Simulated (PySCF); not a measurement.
Geometry relaxation of C6H14Si

System: C6H14Si (allyltrimethylsilane).
Method: PBE0-D3(BJ)/ma-def2-SVP geometry optimisation, gas phase (PySCF 2.14.0).

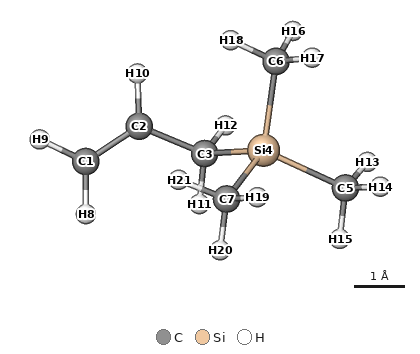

**Figure 1.** The input geometry (ball-and-stick view, seen at a tilt; atoms are numbered from 1 in the order of the input). Bond lengths as drawn: C–C 1.32 to 1.49 Å, C–H 1.08 to 1.09 Å and C–Si 1.91 to 1.93 Å.

The input:
```
{"job": {"xc": "PBE0", "basis": "ma-def2-SVP", "d3": "d3bj", "grid": 1, "kind": "geom"}, "charge": 0, "multiplicity": 1}
C      2.476997    -0.178499    -1.731795
C      1.978812     0.411195    -0.659622
C      1.303536    -0.291936     0.461602
Si    -0.603628    -0.029337     0.409844
C     -1.393931    -0.994808     1.853728
C     -0.997530     1.830845     0.572914
C     -1.269276    -0.679941    -1.253433
H      2.446739    -1.249116    -1.853872
H      2.939120     0.378388    -2.529235
H      2.023299     1.488949    -0.568236
H      1.525912    -1.358034     0.417424
H      1.688756     0.085380     1.409594
H     -1.016384    -0.661883     2.815488
H     -2.471410    -0.864444     1.863689
H     -1.194289    -2.058979     1.774416
H     -0.552879     2.259137     1.466400
H     -2.068343     2.003060     0.626125
H     -0.620267     2.386912    -0.280044
H     -2.339457    -0.521087    -1.344039
H     -1.085486    -1.744141    -1.364622
H     -0.788130    -0.177774    -2.087267
```

The first line tells a small driver script what to run in PySCF; the rest is the geometry in Å.

Run on 1 CPU thread, shared host.

Run as:
```bash
OMP_NUM_THREADS=1 python <driver script> task.json out
```

The program's output:
```
step   0  E = -525.91770338  max force = 0.017095
step   1  E = -525.92146541  max force = 0.002487
step   2  E = -525.92154394  max force = 0.000687
step   3  E = -525.92156389  max force = 0.000630
step   4  E = -525.92157262  max force = 0.000239
optimisation converged
```

Trajectory as extended XYZ (Å, eV, eV/Å), 5 frames, from step=0 to step=4:
```
21
Properties=species:S:1:pos:R:3:forces:R:3 step=0 energy=-14310.94964
C     2.4770   -0.1785   -1.7318    0.2299  -0.0603  -0.4601
C     1.9788    0.4112   -0.6596   -0.3800  -0.1102   0.7135
C     1.3035   -0.2919    0.4616   -0.5202   0.3417  -0.3307
Si   -0.6036   -0.0293    0.4098   -0.1160  -0.0732   0.0460
C    -1.3939   -0.9948    1.8537    0.3744   0.4804  -0.6895
C    -0.9975    1.8309    0.5729    0.2426  -0.8791  -0.0787
C    -1.2693   -0.6799   -1.2534    0.3380   0.3198   0.7930
H     2.4467   -1.2491   -1.8539   -0.0337  -0.6375  -0.0322
H     2.9391    0.3784   -2.5292    0.2442   0.3675  -0.4363
H     2.0233    1.4889   -0.5682    0.0925   0.5684  -0.0668
H     1.5259   -1.3580    0.4174   -0.0308  -0.4671   0.0432
H     1.6888    0.0854    1.4096    0.0300   0.1168   0.4814
H    -1.0164   -0.6619    2.8155    0.2369   0.2222   0.4714
H    -2.4714   -0.8644    1.8637   -0.5760   0.0917  -0.0322
H    -1.1943   -2.0590    1.7744    0.1350  -0.5421  -0.0950
H    -0.5529    2.2591    1.4664    0.2402   0.1636   0.4764
H    -2.0683    2.0031    0.6261   -0.5558   0.0231   0.0139
H    -0.6203    2.3869   -0.2800    0.2067   0.2441  -0.4534
H    -2.3395   -0.5211   -1.3440   -0.5550   0.1081   0.0202
H    -1.0855   -1.7441   -1.3646    0.1226  -0.5588  -0.0067
H    -0.7881   -0.1778   -2.0873    0.2745   0.2807  -0.3774
21
Properties=species:S:1:pos:R:3:forces:R:3 step=1 energy=-14311.05201
C     2.4794   -0.1731   -1.7713    0.0177  -0.0665  -0.0496
C     1.9746    0.4058   -0.6768   -0.0006   0.1279  -0.0170
C     1.2799   -0.2900    0.4400    0.0247  -0.0863   0.0992
Si   -0.6091   -0.0343    0.4132    0.0251   0.0282  -0.0001
C    -1.3667   -0.8838    1.9149   -0.0086  -0.0777   0.0153
C    -0.9711    1.8138    0.4726   -0.0569   0.0512   0.0206
C    -1.2991   -0.7817   -1.1690   -0.0235   0.0255  -0.0691
H     2.4450   -1.2602   -1.9075    0.0022   0.0287  -0.0098
H     2.9473    0.4129   -2.5672   -0.0088  -0.0005   0.0239
H     2.0415    1.5009   -0.5969   -0.0037  -0.0574   0.0043
H     1.4823   -1.3759    0.4075   -0.0321   0.0344   0.0056
H     1.6522    0.0763    1.4152   -0.0396  -0.0074  -0.0346
H    -0.9593   -0.5002    2.8648    0.0115   0.0216  -0.0497
H    -2.4605   -0.7434    1.9411    0.0375   0.0098  -0.0204
H    -1.1754   -1.9699    1.8848   -0.0047   0.0359   0.0092
H    -0.5314    2.2778    1.3717   -0.0084  -0.0279  -0.0239
H    -2.0576    2.0021    0.5024    0.0328  -0.0134  -0.0038
H    -0.5690    2.3418   -0.4073    0.0042  -0.0452   0.0078
H    -2.3895   -0.6347   -1.2430    0.0316   0.0032   0.0209
H    -1.1026   -1.8646   -1.2359    0.0105   0.0323   0.0466
H    -0.8353   -0.3068   -2.0493   -0.0106  -0.0162   0.0244
21
Properties=species:S:1:pos:R:3:forces:R:3 step=2 energy=-14311.05415
C     2.4820   -0.1800   -1.7639   -0.0033   0.0075   0.0070
C     1.9801    0.3992   -0.6668    0.0115  -0.0043  -0.0129
C     1.2776   -0.2960    0.4480    0.0273   0.0247  -0.0159
Si   -0.6075   -0.0282    0.4080   -0.0162  -0.0241   0.0083
C    -1.3568   -0.9094    1.8933   -0.0353  -0.0018   0.0196
C    -0.9860    1.8140    0.4938    0.0235   0.0299   0.0145
C    -1.2960   -0.7448   -1.1870    0.0018  -0.0264  -0.0229
H     2.4421   -1.2655   -1.9065   -0.0018   0.0111  -0.0042
H     2.9528    0.4094   -2.5553   -0.0045  -0.0088   0.0125
H     2.0535    1.4920   -0.5826    0.0023  -0.0083   0.0030
H     1.4691   -1.3826    0.4167   -0.0157   0.0055  -0.0016
H     1.6415    0.0690    1.4254   -0.0102  -0.0018  -0.0064
H    -0.9498   -0.5225    2.8417   -0.0029   0.0023  -0.0192
H    -2.4507   -0.7759    1.9193    0.0115  -0.0022   0.0039
H    -1.1549   -1.9922    1.8578    0.0055   0.0087  -0.0018
H    -0.5484    2.2712    1.3963   -0.0058  -0.0008  -0.0085
H    -2.0730    1.9935    0.5228    0.0088  -0.0119  -0.0049
H    -0.5841    2.3464   -0.3832   -0.0031  -0.0110   0.0110
H    -2.3849   -0.5908   -1.2582    0.0114   0.0011   0.0087
H    -1.1042   -1.8282   -1.2536   -0.0040   0.0139   0.0042
H    -0.8268   -0.2685   -2.0624   -0.0008  -0.0033   0.0055
21
Properties=species:S:1:pos:R:3:forces:R:3 step=3 energy=-14311.05469
C     2.4814   -0.1794   -1.7587   -0.0050   0.0178   0.0137
C     1.9832    0.3976   -0.6589   -0.0040  -0.0324  -0.0018
C     1.2755   -0.2981    0.4525    0.0021   0.0129  -0.0167
Si   -0.6093   -0.0295    0.4056    0.0023  -0.0002   0.0039
C    -1.3695   -0.8811    1.9027    0.0074  -0.0035  -0.0061
C    -0.9763    1.8160    0.4646   -0.0018  -0.0070  -0.0009
C    -1.2927   -0.7737   -1.1789   -0.0012   0.0112   0.0018
H     2.4353   -1.2633   -1.9079   -0.0042  -0.0041  -0.0022
H     2.9559    0.4115   -2.5462    0.0033  -0.0017  -0.0003
H     2.0635    1.4889   -0.5691    0.0043   0.0109   0.0029
H     1.4626   -1.3850    0.4208    0.0048  -0.0078  -0.0012
H     1.6339    0.0653    1.4318    0.0061   0.0024   0.0074
H    -0.9614   -0.4792    2.8436   -0.0018   0.0034   0.0030
H    -2.4621   -0.7423    1.9240   -0.0069   0.0007   0.0007
H    -1.1706   -1.9644    1.8845    0.0004  -0.0072   0.0079
H    -0.5416    2.2808    1.3639    0.0009   0.0067   0.0042
H    -2.0623    1.9997    0.4849   -0.0053   0.0051  -0.0026
H    -0.5666    2.3341   -0.4166    0.0026   0.0019  -0.0032
H    -2.3815   -0.6230   -1.2509   -0.0051  -0.0018  -0.0049
H    -1.0978   -1.8568   -1.2277   -0.0011  -0.0052   0.0033
H    -0.8245   -0.3086   -2.0603    0.0021  -0.0021  -0.0089
21
Properties=species:S:1:pos:R:3:forces:R:3 step=4 energy=-14311.05493
C     2.4815   -0.1799   -1.7524   -0.0012   0.0016   0.0026
C     1.9875    0.3945   -0.6496   -0.0037  -0.0066   0.0015
C     1.2744   -0.3009    0.4579   -0.0070   0.0001  -0.0024
Si   -0.6101   -0.0295    0.4039    0.0035   0.0069  -0.0046
C    -1.3745   -0.8578    1.9122    0.0088  -0.0032  -0.0123
C    -0.9732    1.8178    0.4344   -0.0040  -0.0114   0.0093
C    -1.2921   -0.7947   -1.1715    0.0020   0.0099   0.0074
H     2.4269   -1.2625   -1.9080   -0.0037  -0.0034  -0.0009
H     2.9609    0.4115   -2.5364    0.0045   0.0023  -0.0028
H     2.0762    1.4848   -0.5539    0.0028   0.0035   0.0021
H     1.4586   -1.3885    0.4254    0.0057  -0.0030   0.0006
H     1.6298    0.0603    1.4391    0.0055   0.0004   0.0025
H    -0.9675   -0.4416    2.8473   -0.0010   0.0038   0.0055
H    -2.4670   -0.7176    1.9298   -0.0054  -0.0006  -0.0005
H    -1.1763   -1.9414    1.9111   -0.0011  -0.0049   0.0075
H    -0.5432    2.2935    1.3303   -0.0002   0.0083   0.0017
H    -2.0589    2.0042    0.4452   -0.0041   0.0054  -0.0016
H    -0.5564    2.3229   -0.4509    0.0033  -0.0001  -0.0052
H    -2.3808   -0.6447   -1.2463   -0.0050  -0.0003  -0.0060
H    -1.0978   -1.8785   -1.2048   -0.0011  -0.0059   0.0017
H    -0.8229   -0.3420   -2.0589    0.0015  -0.0027  -0.0060
```

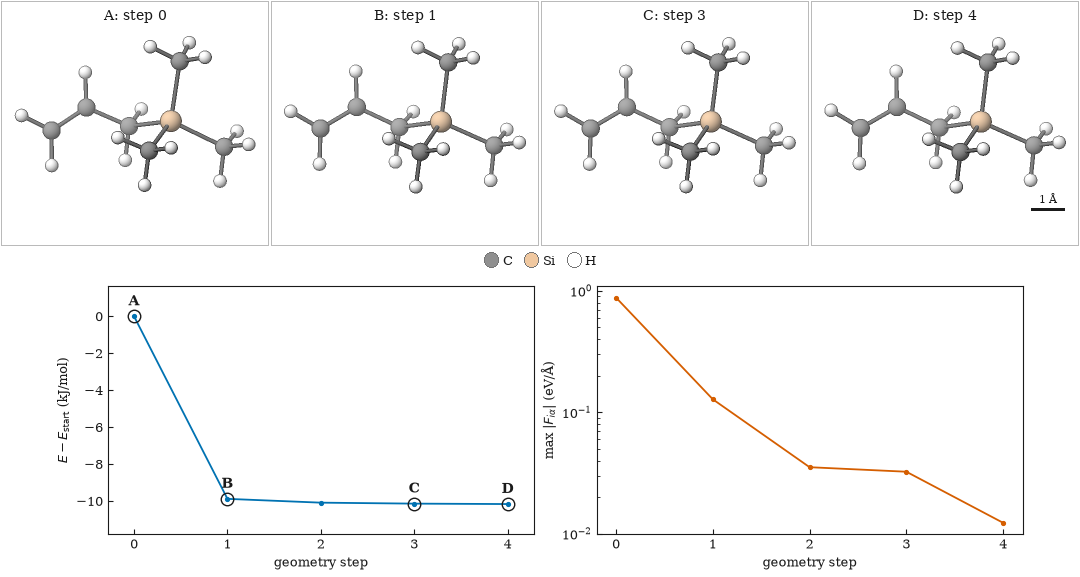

**Figure 2.** Frames of the relaxation (ball-and-stick view, seen at a tilt) above the curves, on which the letters mark them (steps are counted from 0).

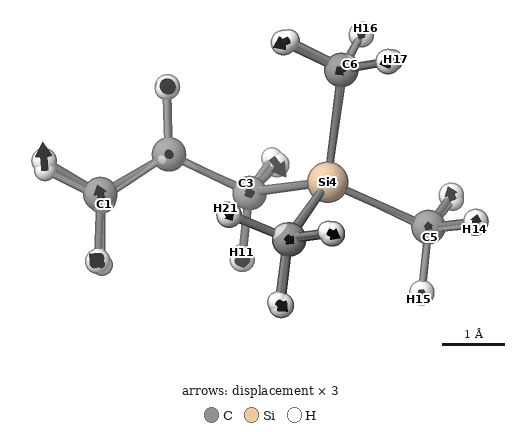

**Figure 3.** Start (faint) and end (solid) with the displacements as black arrows, magnified 3 times (ball-and-stick view, seen at a tilt). The two geometries are laid on each other by the best rigid fit. The largest move after the best rigid fit is that of H9, 0.16 Å. Largest moves by element: H 0.16 Å, C 0.08 Å, Si 0.02 Å. Distances before and after: Si4–C5 1.908 → 1.883 Å, C3–Si4 1.926 → 1.905 Å, C1–H8 1.078 → 1.095 Å, C1–C2 1.321 → 1.338 Å. The energy falls by 10.2 kJ/mol in 4 geometry steps. Largest force component: 0.88 eV/Å at the start, 0.012 eV/Å at the end. (Atoms are counted from 1 in the order of the input.)

Summary:

- outcome: converged
- total energy: −525.921573 hartree
- dipole moment: 0.74 D
- point group: C1
- wall time: 72 s
- peak memory: 0.88 GiB

Hardware: one thread of Arm Neoverse V2. The machine was shared with other jobs.
